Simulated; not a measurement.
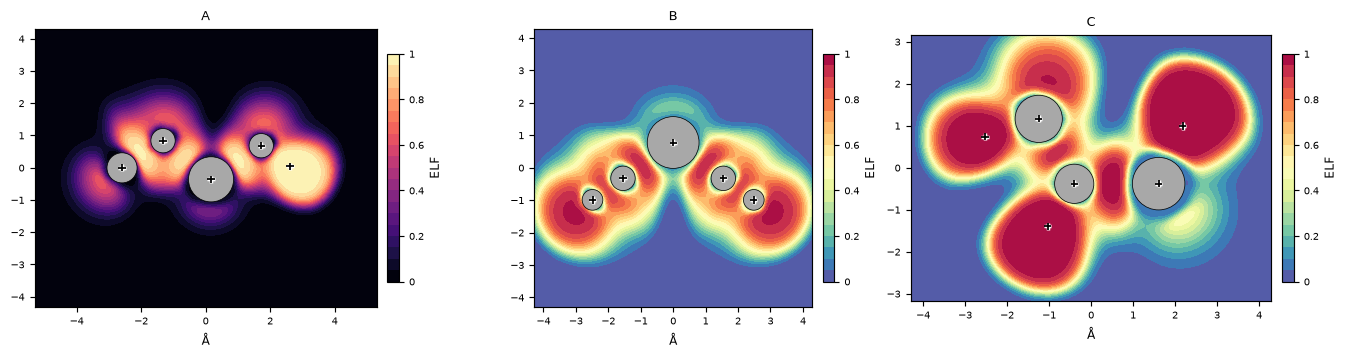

The electron localisation function of 3 systems, each on a plane through atoms (crosses mark nuclei in the plane; grey discs cover the cores).

These are results of RKS PBE0-D4/def2-TZVPP, not measurements.

System 1: C4H13BSi (SMILES BC[Si](C)(C)C), the plane of atoms B1, C2 and Si3. Geometry: PBE0-D4/def2-TZVP.

```yaml
atoms:
  - { symbol: B, position_ang: [1.3975, 0.5847, -1.9065] }
  - { symbol: C, position_ang: [1.2644, 0.9677, -0.4364] }
  - { symbol: Si, position_ang: [-0.1746, -0.0511, 0.3002] }
  - { symbol: C, position_ang: [0.2060, -1.8797, 0.1685] }
  - { symbol: C, position_ang: [-1.7653, 0.3434, -0.6052] }
  - { symbol: C, position_ang: [-0.3362, 0.4330, 2.1025] }
  - { symbol: H, position_ang: [0.7645, 1.1540, -2.7521] }
  - { symbol: H, position_ang: [2.0785, -0.3440, -2.2434] }
  - { symbol: H, position_ang: [0.9680, 2.0056, -0.2532] }
  - { symbol: H, position_ang: [2.1200, 0.6993, 0.1917] }
  - { symbol: H, position_ang: [0.2717, -2.2005, -0.8742] }
  - { symbol: H, position_ang: [-0.5733, -2.4734, 0.6544] }
  - { symbol: H, position_ang: [1.1578, -2.1200, 0.6497] }
  - { symbol: H, position_ang: [-1.9746, 1.4162, -0.5859] }
  - { symbol: H, position_ang: [-1.7170, 0.0341, -1.6523] }
  - { symbol: H, position_ang: [-2.6120, -0.1706, -0.1418] }
  - { symbol: H, position_ang: [0.5837, 0.2204, 2.6533] }
  - { symbol: H, position_ang: [-1.1487, -0.1228, 2.5791] }
  - { symbol: H, position_ang: [-0.5523, 1.4992, 2.2080] }
```

System 2: BH5SSi (SMILES [SiH3]BS), the plane of atoms S3, B2 and H7. Geometry: PBE0-D4/def2-TZVP.

```xyz
8

Si   -0.6246    0.8649   -0.6803
B     0.5247   -0.2673    0.5181
S     0.3645   -2.0204    0.4295
H    -1.5258    0.0585   -1.5485
H     0.2390    1.7086   -1.5541
H    -1.4621    1.7804    0.1452
H     1.3060    0.2129    1.2812
H     1.2706   -2.3948    1.3531
```

System 3: C3ClGeN3 (SMILES N#[C][Ge]([Cl])([C]#N)[C]#N), the plane of atoms C2, Ge3 and C5. Geometry: PBE0-D4/def2-TZVP.

```
atom    x (Å)    y (Å)    z (Å)
   N   2.5843   0.0463   1.4273
   C   1.6479   0.0394   0.7594
  Ge   0.1120   0.0298  -0.3591
  Cl   0.6861   0.2407  -2.3708
   C  -1.0272   1.4643   0.1454
   N  -1.7160   2.3370   0.4404
   C  -0.8170  -1.6098  -0.1169
   N  -1.3781  -2.6047   0.0187
```

> Match each panel to its system.

Panel A is system 1, C4H13BSi: the plane holds B, C, Si and H. C–B (1.53 Å): the ELF peaks at about 0.95 between the atoms; a covalent bond. Panel B is system 3, C3ClGeN3: the plane holds N, C and Ge. C–N (1.15 Å): the ELF peaks at about 0.85 between the atoms: a multiple bond. Panel C is system 2, BH5SSi: the plane holds Si, B, S and H. B–S (1.76 Å): the ELF peaks at about 0.90 between the atoms (localised, covalent bonding).

Run times: 3 timed runs behind this (PBE0-D4/def2-TZVPP single point; inputs of 8 to 19 atoms) took 2.6 to 13 s of wall time each, on 2 to 4 threads of various Arm Neoverse and Intel Xeon processors. Launch command of the longest: `dft run in.yaml --threads 4 --pin off --events-out ev --progress --plain --max-ram 11315MiB`. The hosts were shared with other jobs. The program was a development build.
